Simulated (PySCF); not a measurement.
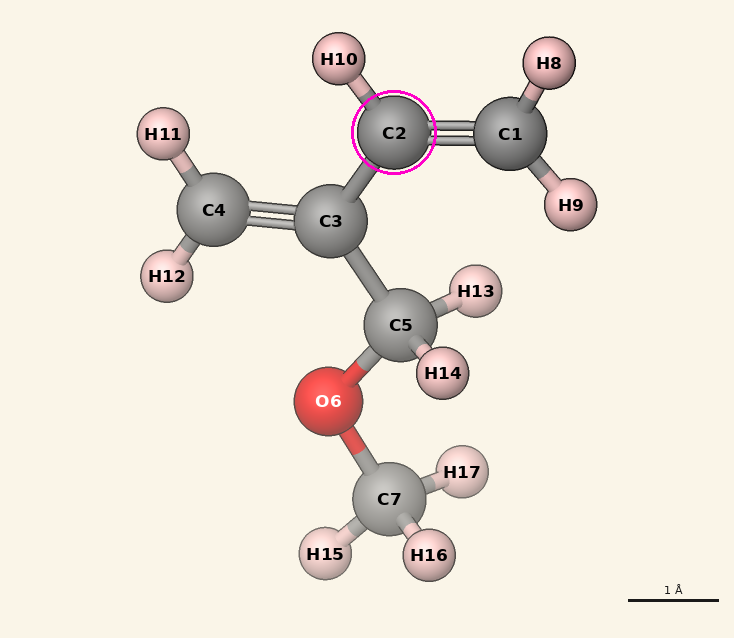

Orthographic view. Atoms fade into the background with distance from the viewer. Computed geometry: PBE0-D3(BJ)/def2-SVP optimisation. No frequency run is at hand to confirm it as a minimum.

Which atoms are bonded to the circled atom?

The circled atom is C2; it is bonded to C1, C3, H10.

What is the shortest path along bonds from the circled atom to H16?

C2–C3–C5–O6–C7–H16, 5 bonds; through space the two are 5.08 Å apart.

Of C7 and H16, which is nearer the viewer?

H16; the bond to C7 points away from the viewer, so it looks shorter than its 1.11 Å.

Which two atoms are farthest apart in space?

H8 and H15, 7.30 Å.

Timing: the PBE0-D3(BJ)/def2-SVP geometry optimisation behind this (17 atoms in its input) took 1.8 min on one thread (processor not recorded).
